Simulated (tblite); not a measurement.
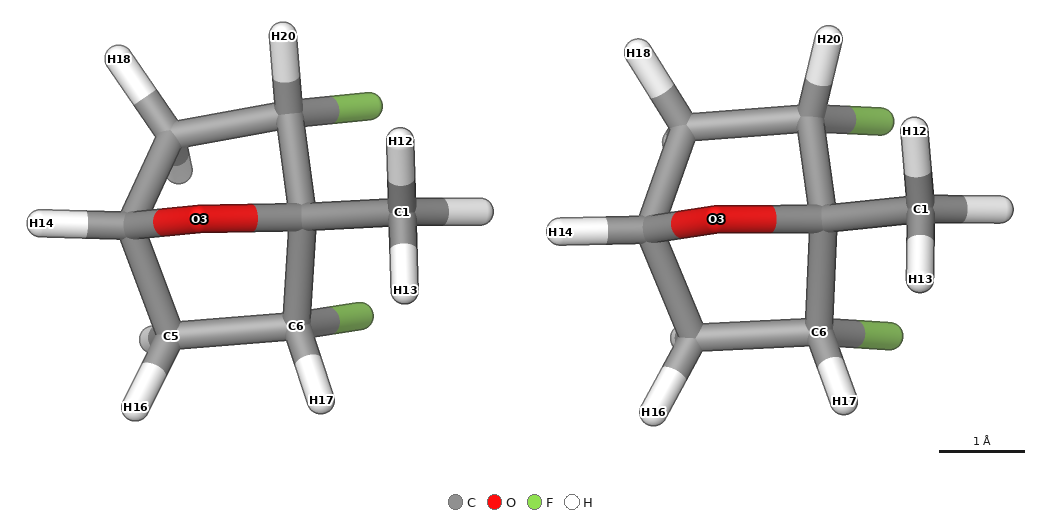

Two geometries of C7H10F2O, drawn at one scale. One is the start of a relaxation, the other its converged end. Style: stick. Shown at a tilt.

These are results of tblite, GFN2-xTB geometry optimisation, gas phase, not measurements. 

**Which geometry has the lower energy?**

The right one is the relaxed one. The energy falls by 0.449 eV in 63 geometry steps. An H atom moves most after the best rigid fit: 0.43 Å. Largest moves by element: H 0.43 Å, F 0.28 Å, C 0.14 Å, O 0.04 Å. Near-neighbour distances that change, for instance: C–C 1.511 → 1.555 Å, C–O 1.384 → 1.422 Å, C–C 1.515 → 1.539 Å, C–H 1.106 → 1.087 Å. Among the angles between lasting bonds that change: C–C–H 106.1° → 112.5°, F–C–H 112.2° → 106.0°, C–C–H 107.4° → 112.5°. Cost: 2.9 s on 1 thread of Intel(R) Xeon(R) Processor @ 2.50GHz, on a shared host.
